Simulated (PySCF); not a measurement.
# TbF6 (-2): ligand-field states

Aim: compute the ligand-field states of TbF6 (-2).

Programs: PySCF 2.14.0, with routines of our own; each step states its level. All values are computed. Atoms count from 0.

## 1. The starting structure

7 atoms, charge -2, states of the metal's open shell are computed; geometry from: model geometry, bond lengths from ionic radii.

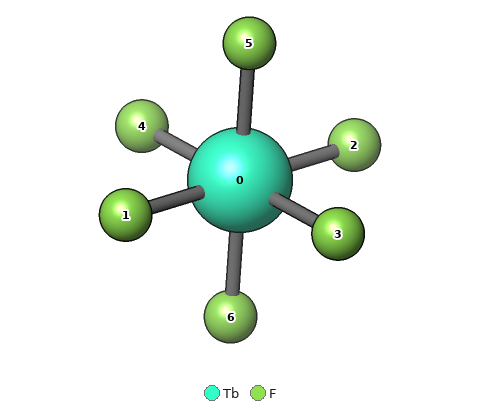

The starting geometry (terbium teal, fluorine green); sticks join atoms by distance alone.

## 2. Ligand-field states: state-averaged CASSCF in water

The job: settings as JSON, then the geometry in Å.

```
{"job": {"kind": "lf", "basis": {"metal": "x2c-TZVPall", "ligand": "x2c-SVPall"}, "nevpt": false, "solvent": "water", "roots": {"8": 1, "6": 48, "4": 120, "2": 113}}, "charge": -2, "metal": "Tb", "open_shell": "f7"}
Tb     0.000000     0.000000     0.000000
F      0.000000     0.000000     2.060000
F      0.000000     0.000000    -2.060000
F      2.060000     0.000000     0.000000
F     -2.060000     0.000000     0.000000
F      0.000000     2.060000     0.000000
F     -0.000000    -2.060000     0.000000
```

Method: state-averaged CASSCF of the metal f shell, state-interaction spin-orbit coupling.

The run is started by

```sh
$ OMP_NUM_THREADS=1 python lf_run.py task.json out
```

This one command runs all jobs of the session in turn.

Log:

```text
basis functions 188, electrons 121, active (7e, 7o)
stage 1: DIIS on the effective Fock matrix, level shift 0.30
cycle   1  E = -12261.1198151638  dE = -1.226e+04  max|g| = 6.929e+00
cycle   2  E = -12201.0520860101  dE =  6.007e+01  max|g| = 1.758e+01
cycle   3  E = -12060.2861686485  dE =  1.408e+02  max|g| = 1.656e+01
cycle   4  E = -12275.2825528070  dE = -2.150e+02  max|g| = 8.167e+00
cycle   5  E = -12292.1219744702  dE = -1.684e+01  max|g| = 4.239e+00
cycle   6  E = -12301.3303629169  dE = -9.208e+00  max|g| = 5.103e-01
cycle   7  E = -12301.1577556137  dE =  1.726e-01  max|g| = 6.184e-01
cycle   8  E = -12301.7122043715  dE = -5.544e-01  max|g| = 2.801e-01
cycle   9  E = -12301.6346193486  dE =  7.759e-02  max|g| = 3.951e-01
cycle  10  E = -12301.3644307525  dE =  2.702e-01  max|g| = 7.123e-01
cycle  11  E = -12300.3821429049  dE =  9.823e-01  max|g| = 1.349e+00
cycle  12  E = -12300.8018050915  dE = -4.197e-01  max|g| = 1.088e+00
cycle  13  E = -12300.2430082629  dE =  5.588e-01  max|g| = 1.315e+00
cycle  14  E = -12298.7211303055  dE =  1.522e+00  max|g| = 2.038e+00
cycle  15  E = -12297.6778231529  dE =  1.043e+00  max|g| = 2.311e+00
stage 2: quasi-Newton rotations from the point of smallest gradient
cycle  17  E = -12301.8825559742  dE = -1.704e-01  max|g| = 1.359e-01
cycle  18  E = -12301.9112749190  dE = -2.872e-02  max|g| = 1.488e-01
cycle  20  E = -12301.9190466990  dE = -7.772e-03  max|g| = 1.559e-01
cycle  21  E = -12301.9343499172  dE = -1.530e-02  max|g| = 1.770e-02
cycle  22  E = -12301.9345398676  dE = -1.900e-04  max|g| = 6.552e-03
cycle  23  E = -12301.9345736256  dE = -3.376e-05  max|g| = 1.461e-03
cycle  24  E = -12301.9345782333  dE = -4.608e-06  max|g| = 7.497e-04
cycle  25  E = -12301.9345785014  dE = -2.681e-07  max|g| = 7.605e-05
cycle  26  E = -12301.9345785156  dE = -1.424e-08  max|g| = 2.465e-05
cycle  27  E = -12301.9345785169  dE = -1.311e-09  max|g| = 1.020e-05
cycle  28  E = -12301.9345785171  dE = -1.382e-10  max|g| = 2.717e-06
converged average energy = -12301.9345785171

 mult deg   label        CASSCF/cm-1   NEVPT2/cm-1
   8   1   8A1u                0.0
   6   3   6T1u            43435.2
   6   3   6T2u            46319.2
   6   1   6A1u            46368.1
   6   1   6A2u            46426.6
   6   3   6T1u            46426.9
   6   2   6Eu             46448.0
   6   3   6T2u            46450.4
   6   3   6T2u            51971.4
   6   2   6Eu             52012.9
   6   1   6A1u            69679.2
   6   3   6T2u            69690.2
   6   3   6T1u            69896.7
   6   2   6Eu             70080.5
   4   3   4T2u            71082.1
   6   1   6A2u            71099.3
   4   2   4Eu             71103.1
   4   3   4T1u            71193.8
   4   3   4T2u            71228.6
   4   1   4A2u            71231.7
   4   3   4T2u            71249.8
   4   2   4Eu             71251.1
   4   3   4T1u            71255.9
   4   1   4A1u            71261.4
   4   3   4T2u            71268.6
   4   2   4Eu             71283.0
   6   3   6T1u            71342.0
   6   3   6T2u            71796.4
   4   2   4Eu             74044.5
   4   3   4T1u            74061.9
   4   3   4T1u            74362.0
   4   3   4T2u            74486.2
   4   3   4T2u            75209.3
   4   2   4Eu             75287.1
   4   3   4T1u            75331.7
   4   3   4T2u            75370.2
   4   1   4A1u            75428.9
   4   3   4T1u            75569.5
   4   2   4Eu             75578.3
   4   1   4A2u            77694.0
   4   3   4T2u            77708.0
   4   3   4T1u            77727.6
   4   3   4T1u            77780.7
   4   2   4Eu             77827.7
   4   3   4T2u            77862.7
   4   3   4T2u            78230.7
   4   3   4T1u            78370.5
   6   3   6T1u            78709.9
   6   3   6T2u            78778.4
   6   2   6Eu             78795.0
   6   3   6T1u            78819.4
   4   1   4A2u            78908.9
   4   1   4A1u            79714.1
   4   3   4T1u            79918.8
   4   2   4Eu             79950.9
   4   3   4T2u            80358.7
   4   2   4Eu             81658.0
   4   3   4T1u            81668.1
   4   3   4T2u            81817.9
   4   3   4T1u            81921.0

spin-orbit levels / cm-1
      0.00  x2  8A1u 0.98
      0.03  x4  8A1u 0.98
      0.09  x2  8A1u 0.98
  41852.60  x2  6T1u 0.79 6Eu 0.09 4T2u 0.06
  41882.87  x4  6T1u 0.79 6T2u 0.07 6Eu 0.04
  41905.09  x2  6T1u 0.79 6T2u 0.10 4Eu 0.03
  42473.63  x2  6T1u 0.86 6T2u 0.10
  42526.65  x4  6T1u 0.86 6Eu 0.06 6T2u 0.05
  43151.18  x4  6T1u 0.92 6T2u 0.04
  45503.88  x2  6T2u 0.40 6T1u 0.37 6A1u 0.15
  45648.59  x4  6T1u 0.23 6T2u 0.22 6T2u 0.20
  45728.71  x2  6T2u 0.30 6Eu 0.26 6T2u 0.24
  46057.47  x4  6T2u 0.33 6T2u 0.21 6T1u 0.16
  46139.11  x4  6Eu 0.21 6T2u 0.21 6T1u 0.19
  46183.68  x2  6T2u 0.35 6T2u 0.21 6A2u 0.15
  46286.53  x4  6T2u 0.58 6T2u 0.13 6T1u 0.12
  46308.62  x2  6T2u 0.41 6A2u 0.28 6T1u 0.19
  46314.69  x4  6T1u 0.39 6T2u 0.28 6A1u 0.11
  46323.62  x2  6T1u 0.51 6A1u 0.21 6T2u 0.12
  46352.37  x2  6Eu 0.49 6T2u 0.29 6T2u 0.10
  46354.70  x4  6T2u 0.48 6Eu 0.26 6A2u 0.16
```

It took 49 s on 1 thread of Arm Neoverse V1, shared host; peak memory 0.76 GiB.

In short:

```csv
quantity,value
spin-orbit constant ζ,1836 cm⁻¹
```

Powder susceptibility:

```csv
T (K),χT (cm³ K/mol),μ(eff)
2,7.838,7.92
5,7.838,7.92
10,7.839,7.92
20,7.839,7.92
30,7.839,7.92
50,7.839,7.92
75,7.839,7.92
100,7.839,7.92
150,7.839,7.92
200,7.839,7.92
250,7.839,7.92
300,7.839,7.92
```

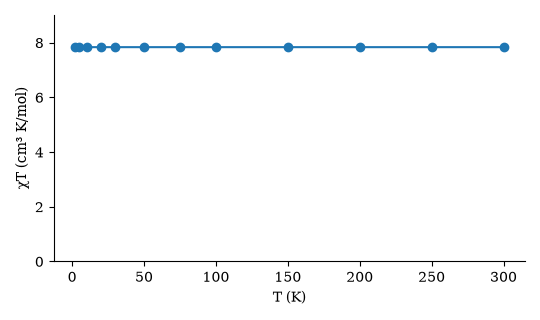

χT against temperature.

## 3. Ligand-field states: state-averaged CASSCF (axial bond length × 0.9) in water

The job: settings as JSON, then the geometry in Å.

```
{"job": {"kind": "lf", "basis": {"metal": "x2c-TZVPall", "ligand": "x2c-SVPall"}, "nevpt": false, "solvent": "water", "roots": {"8": 1, "6": 48, "4": 120, "2": 113}, "reuse": true}, "charge": -2, "metal": "Tb", "open_shell": "f7"}
Tb     0.000000     0.000000     0.000000
F      0.000000     0.000000     1.854000
F      0.000000     0.000000    -1.854000
F      2.060000     0.000000     0.000000
F     -2.060000     0.000000     0.000000
F      0.000000     2.060000     0.000000
F     -0.000000    -2.060000     0.000000
```

Method: state-averaged CASSCF of the metal f shell, state-interaction spin-orbit coupling.

Log:

```text
basis functions 188, electrons 121, active (7e, 7o)
start from the orbitals of the previous structure
stage 1: DIIS on the effective Fock matrix, level shift 0.30
cycle   1  E = -12299.0267297048  dE = -1.230e+04  max|g| = 3.668e+01
cycle   2  E = -12301.7495943186  dE = -2.723e+00  max|g| = 6.440e-01
cycle   3  E = -12301.1652427957  dE =  5.844e-01  max|g| = 8.679e-01
cycle   4  E = -12299.0082428985  dE =  2.157e+00  max|g| = 2.148e+00
cycle   5  E = -12293.0611763990  dE =  5.947e+00  max|g| = 3.638e+00
cycle   6  E = -12290.6838048795  dE =  2.377e+00  max|g| = 3.738e+00
cycle   7  E = -12290.8774187076  dE = -1.936e-01  max|g| = 3.212e+00
cycle   8  E = -12289.9190425752  dE =  9.584e-01  max|g| = 4.006e+00
cycle   9  E = -12289.6065405178  dE =  3.125e-01  max|g| = 4.343e+00
cycle  10  E = -12290.1315814918  dE = -5.250e-01  max|g| = 4.341e+00
cycle  11  E = -12291.2825216019  dE = -1.151e+00  max|g| = 4.136e+00
cycle  12  E = -12292.5774320585  dE = -1.295e+00  max|g| = 3.840e+00
cycle  13  E = -12297.2694673214  dE = -4.692e+00  max|g| = 2.562e+00
cycle  14  E = -12298.0423369643  dE = -7.729e-01  max|g| = 2.411e+00
cycle  15  E = -12300.8713435110  dE = -2.829e+00  max|g| = 3.165e-01
stage 2: quasi-Newton rotations from the point of smallest gradient
cycle  17  E = -12301.0797018546  dE = -2.084e-01  max|g| = 3.618e-01
cycle  18  E = -12301.2934184411  dE = -2.137e-01  max|g| = 3.981e-01
cycle  20  E = -12301.6746474679  dE = -3.812e-01  max|g| = 3.081e-01
cycle  21  E = -12301.8270213973  dE = -1.524e-01  max|g| = 2.452e-01
cycle  23  E = -12301.8706599420  dE = -4.364e-02  max|g| = 1.640e-01
cycle  24  E = -12301.8836426689  dE = -1.298e-02  max|g| = 5.654e-02
cycle  25  E = -12301.8862122853  dE = -2.570e-03  max|g| = 1.056e-02
cycle  26  E = -12301.8863522727  dE = -1.400e-04  max|g| = 4.587e-03
cycle  27  E = -12301.8863772779  dE = -2.501e-05  max|g| = 8.147e-04
cycle  28  E = -12301.8863785621  dE = -1.284e-06  max|g| = 2.492e-04
cycle  29  E = -12301.8863787633  dE = -2.012e-07  max|g| = 9.873e-05
cycle  30  E = -12301.8863787791  dE = -1.579e-08  max|g| = 3.444e-05
cycle  31  E = -12301.8863787808  dE = -1.732e-09  max|g| = 1.020e-05
cycle  32  E = -12301.8863787810  dE = -1.801e-10  max|g| = 2.258e-06
converged average energy = -12301.8863787810

 mult deg   label        CASSCF/cm-1   NEVPT2/cm-1
   8   1   8A1u                0.0
   6   2   6Eu             42881.6
   6   1   6A2u            43198.7
   6   1   6B2u            45851.3
   6   1   6B1u            46022.4
   6   2   6Eu             46025.5
   6   1   6A1u            46076.0
   6   2   6Eu             46102.0
   6   1   6A2u            46135.2
   6   1   6A1u            46159.3
   6   1   6B1u            46244.9
   6   1   6B2u            46248.9
   6   2   6Eu             46364.8
   6   1   6B2u            51518.8
   6   1   6A1u            51586.6
   6   2   6Eu             51632.2
   6   1   6B1u            51663.2
   6   2   6Eu             68070.6
   6   1   6A1u            69040.9
   6   2   6Eu             69546.0
   6   1   6A2u            69622.8
   6   1   6B2u            69666.8
   6   1   6B1u            69680.9
   6   1   6A1u            69701.1
   4   2   4Eu             70311.9
   4   1   4B1u            70345.0
   4   1   4B2u            70506.4
   4   1   4B2u            70598.5
   4   2   4Eu             70601.5
   4   1   4A1u            70609.1
   4   1   4A2u            70618.2
   4   2   4Eu             70632.0
   4   1   4B1u            70683.1
   4   1   4B2u            70686.9
   4   2   4Eu             70702.0
   4   1   4B1u            70715.7
   4   1   4A1u            70718.4
   4   1   4A2u            70736.2
   4   2   4Eu             70752.1
   4   1   4B1u            70782.4
   4   1   4A1u            70785.8
   4   1   4B2u            70813.2
   4   2   4Eu             70852.2
   6   2   6Eu             70855.4
   6   1   6B1u            70861.1
   4   1   4A1u            70923.7
   6   1   6A2u            70981.1
   6   1   6B2u            71362.7
   6   2   6Eu             72439.3
   4   1   4B1u            73183.5
   4   2   4Eu             73311.0
   4   1   4A2u            73562.6
   4   1   4A1u            73574.2
   4   1   4B2u            73665.3
   4   1   4A2u            73776.6
   4   2   4Eu             73808.1
   4   2   4Eu             74124.0
   4   1   4B2u            74513.8
   4   1   4B1u            74626.7
   4   2   4Eu             74648.4

spin-orbit levels / cm-1
      0.00  x2  8A1u 0.98
      0.55  x2  8A1u 0.98
      1.66  x2  8A1u 0.98
      3.27  x2  8A1u 0.98
  41239.62  x2  6Eu 0.80 6Eu 0.05
  41347.56  x2  6Eu 0.73 6A2u 0.06 6B2u 0.04
  41551.90  x2  6Eu 0.63 6A2u 0.17 4Eu 0.04
  41751.98  x2  6A2u 0.41 6Eu 0.38 6Eu 0.07
  42108.43  x2  6A2u 0.54 6Eu 0.31 6Eu 0.09
  42132.38  x2  6Eu 0.75 6A2u 0.11 6Eu 0.03
  42162.68  x2  6A2u 0.74 6Eu 0.11 6A1u 0.06
  42665.08  x2  6Eu 0.61 6A2u 0.31
  42836.24  x2  6Eu 0.76 6A2u 0.15 6Eu 0.04
  45142.56  x2  6B2u 0.23 6Eu 0.22 6Eu 0.16
  45310.88  x2  6Eu 0.25 6B1u 0.17 6Eu 0.14
  45367.26  x2  6Eu 0.22 6B2u 0.16 6A1u 0.12
  45480.20  x2  6B2u 0.17 6A1u 0.16 6Eu 0.13
  45686.56  x2  6Eu 0.32 6B1u 0.24 6B2u 0.16
  45714.51  x2  6B1u 0.20 6B2u 0.18 6B1u 0.17
  45829.34  x2  6B2u 0.29 6A1u 0.19 6Eu 0.16
  45893.41  x2  6A1u 0.27 6A1u 0.23 6A2u 0.12
  45897.69  x2  6Eu 0.27 6B2u 0.27 6Eu 0.24
  45933.82  x2  6B1u 0.26 6Eu 0.21 6B2u 0.14
  45939.04  x2  6B1u 0.36 6Eu 0.21 6Eu 0.10
  45996.35  x2  6Eu 0.38 6Eu 0.15 6Eu 0.13
  46018.12  x2  6Eu 0.63 6B1u 0.12 6B2u 0.09
  46022.17  x2  6Eu 0.37 6Eu 0.23 6A2u 0.14
  46053.34  x2  6Eu 0.23 6A1u 0.19 6Eu 0.17
  46085.01  x2  6Eu 0.42 6Eu 0.15 6B1u 0.12
  46094.99  x2  6Eu 0.35 6Eu 0.25 6A1u 0.16
```

Wall time 39 s (1 thread of Arm Neoverse V1, shared host); peak memory 0.76 GiB.

From this job:

```csv
quantity,value
spin-orbit constant ζ,1826 cm⁻¹
```

Powder susceptibility:

```csv
T (K),χT (cm³ K/mol),μ(eff)
2,7.695,7.84
20,7.836,7.92
100,7.838,7.92
300,7.838,7.92
```

## 4. Ligand-field states: state-averaged CASSCF (axial bond length × 0.95) in water

The job, as its differences from that of step 3:

```diff
@@ -2,4 +2,4 @@
 Tb     0.000000     0.000000     0.000000
-F      0.000000     0.000000     1.854000
-F      0.000000     0.000000    -1.854000
+F      0.000000     0.000000     1.957000
+F      0.000000     0.000000    -1.957000
 F      2.060000     0.000000     0.000000
```

Method: state-averaged CASSCF of the metal f shell, state-interaction spin-orbit coupling.

Log:

```text
basis functions 188, electrons 121, active (7e, 7o)
start from the orbitals of the previous structure
stage 1: DIIS on the effective Fock matrix, level shift 0.30
cycle   1  E = -12300.9412729176  dE = -1.230e+04  max|g| = 2.503e+01
cycle   2  E = -12300.3363669320  dE =  6.049e-01  max|g| = 1.460e+00
cycle   3  E = -12298.5270606970  dE =  1.809e+00  max|g| = 2.293e+00
cycle   4  E = -12301.2954755119  dE = -2.768e+00  max|g| = 8.743e-01
cycle   5  E = -12301.5620164362  dE = -2.665e-01  max|g| = 5.394e-01
cycle   6  E = -12301.1886327857  dE =  3.734e-01  max|g| = 9.683e-01
cycle   7  E = -12296.7623324789  dE =  4.426e+00  max|g| = 2.565e+00
cycle   8  E = -12298.4729358640  dE = -1.711e+00  max|g| = 1.500e+00
cycle   9  E = -12296.6297182609  dE =  1.843e+00  max|g| = 2.766e+00
cycle  10  E = -12294.4667577852  dE =  2.163e+00  max|g| = 3.328e+00
cycle  11  E = -12293.3041238030  dE =  1.163e+00  max|g| = 3.687e+00
cycle  12  E = -12292.8668339647  dE =  4.373e-01  max|g| = 3.789e+00
cycle  13  E = -12294.6926657625  dE = -1.826e+00  max|g| = 3.284e+00
cycle  14  E = -12296.6283146417  dE = -1.936e+00  max|g| = 2.722e+00
cycle  15  E = -12295.8410376568  dE =  7.873e-01  max|g| = 3.044e+00
stage 2: quasi-Newton rotations from the point of smallest gradient
cycle  17  E = -12301.7867030752  dE = -2.247e-01  max|g| = 3.329e-01
cycle  18  E = -12301.8846320548  dE = -9.793e-02  max|g| = 2.499e-01
cycle  19  E = -12301.9215585518  dE = -3.693e-02  max|g| = 2.744e-02
cycle  20  E = -12301.9226601681  dE = -1.102e-03  max|g| = 1.087e-02
cycle  21  E = -12301.9228980299  dE = -2.379e-04  max|g| = 4.328e-03
cycle  22  E = -12301.9229227046  dE = -2.467e-05  max|g| = 1.254e-03
cycle  23  E = -12301.9229257039  dE = -2.999e-06  max|g| = 6.046e-04
cycle  24  E = -12301.9229259593  dE = -2.553e-07  max|g| = 2.408e-04
cycle  25  E = -12301.9229259823  dE = -2.302e-08  max|g| = 5.918e-05
cycle  26  E = -12301.9229259844  dE = -2.085e-09  max|g| = 4.074e-05
cycle  27  E = -12301.9229259848  dE = -4.347e-10  max|g| = 8.033e-06
converged average energy = -12301.9229259848

 mult deg   label        CASSCF/cm-1   NEVPT2/cm-1
   8   1   8A1u                0.0
   6   2   6Eu             43282.1
   6   1   6A2u            43351.4
   6   1   6B2u            46167.9
   6   2   6Eu             46214.1
   6   1   6A1u            46264.7
   6   1   6B1u            46304.0
   6   2   6Eu             46318.7
   6   1   6A2u            46322.7
   6   1   6A1u            46351.3
   6   1   6B1u            46372.4
   6   1   6B2u            46377.9
   6   2   6Eu             46392.1
   6   1   6B2u            51826.5
   6   2   6Eu             51845.3
   6   1   6A1u            51856.6
   6   1   6B1u            51915.7
   6   2   6Eu             69148.9
   6   1   6A1u            69467.6
   6   1   6B2u            69739.8
   6   2   6Eu             69778.7
   6   1   6A2u            69811.7
   6   1   6A1u            69934.1
   6   1   6B1u            69938.0
   4   2   4Eu             70850.7
   4   1   4B1u            70860.5
   4   1   4B2u            70916.0
   4   1   4A1u            70950.3
   6   1   6B1u            70995.7
   4   2   4Eu             71007.1
   4   1   4A2u            71014.6
   4   1   4B2u            71020.8
   4   1   4B1u            71038.4
   4   1   4B2u            71044.9
   4   2   4Eu             71053.0
   4   2   4Eu             71069.2
   4   1   4A1u            71079.6
   4   1   4A2u            71082.2
   4   2   4Eu             71088.8
   4   1   4B1u            71091.4
   4   1   4A1u            71103.1
   4   1   4B1u            71115.6
   4   2   4Eu             71121.0
   4   1   4B2u            71134.7
   4   1   4A1u            71151.8
   6   2   6Eu             71157.7
   6   1   6A2u            71207.8
   6   1   6B2u            71584.1
   6   2   6Eu             72036.0
   4   1   4B1u            73736.8
   4   2   4Eu             73799.2
   4   1   4A1u            73882.4
   4   1   4A2u            73890.6
   4   1   4A2u            74171.8
   4   2   4Eu             74185.5
   4   1   4B2u            74218.4
   4   2   4Eu             74385.1
   4   1   4B2u            74969.1
   4   2   4Eu             75018.9
   4   1   4B1u            75058.9

spin-orbit levels / cm-1
      0.00  x2  8A1u 0.98
      0.25  x2  8A1u 0.98
      0.73  x2  8A1u 0.98
      1.36  x2  8A1u 0.98
  41669.40  x2  6Eu 0.79 6Eu 0.05
  41710.43  x2  6Eu 0.64 6A2u 0.15 6A1u 0.04
  41802.09  x2  6Eu 0.46 6A2u 0.32 4Eu 0.04
  41873.72  x2  6A2u 0.47 6Eu 0.32 6Eu 0.08
  42348.96  x2  6A2u 0.46 6Eu 0.40 6Eu 0.07
  42392.83  x2  6A2u 0.55 6Eu 0.31 6Eu 0.05
  42428.49  x2  6Eu 0.82 6A2u 0.04 6B1u 0.03
  42998.29  x2  6Eu 0.60 6A2u 0.32
  43069.68  x2  6Eu 0.72 6A2u 0.20 6Eu 0.04
  45383.34  x2  6Eu 0.25 6Eu 0.16 6B2u 0.16
  45535.45  x2  6Eu 0.25 6Eu 0.15 6B1u 0.13
  45559.26  x2  6Eu 0.17 6Eu 0.14 6B2u 0.14
  45644.11  x2  6Eu 0.16 6A1u 0.15 6Eu 0.14
  45935.21  x2  6Eu 0.28 6B1u 0.19 6Eu 0.16
  45945.99  x2  6B1u 0.17 6B2u 0.17 6B2u 0.13
  46034.26  x2  6Eu 0.18 6A1u 0.17 6Eu 0.17
  46054.75  x2  6A1u 0.22 6Eu 0.20 6A1u 0.19
  46098.18  x2  6Eu 0.19 6Eu 0.18 6B2u 0.14
  46171.51  x2  6Eu 0.27 6B2u 0.24 6B1u 0.17
  46177.36  x2  6Eu 0.36 6B2u 0.22 6Eu 0.17
  46191.12  x2  6B1u 0.22 6Eu 0.21 6Eu 0.17
  46208.54  x2  6Eu 0.37 6Eu 0.14 6B1u 0.11
  46216.98  x2  6Eu 0.27 6Eu 0.21 6A2u 0.19
  46225.64  x2  6Eu 0.21 6Eu 0.20 6A1u 0.20
  46246.78  x2  6A1u 0.32 6Eu 0.27 6Eu 0.13
  46250.39  x2  6Eu 0.38 6B1u 0.22 6A1u 0.14
```

It took 37 s on 1 thread of Arm Neoverse V1, shared host; peak memory 0.78 GiB.

In short:

```csv
quantity,value
spin-orbit constant ζ,1832 cm⁻¹
```

Powder susceptibility:

```csv
T (K),χT (cm³ K/mol),μ(eff)
2,7.806,7.90
20,7.838,7.92
100,7.838,7.92
300,7.838,7.92
```

[end of part 1 of 2]
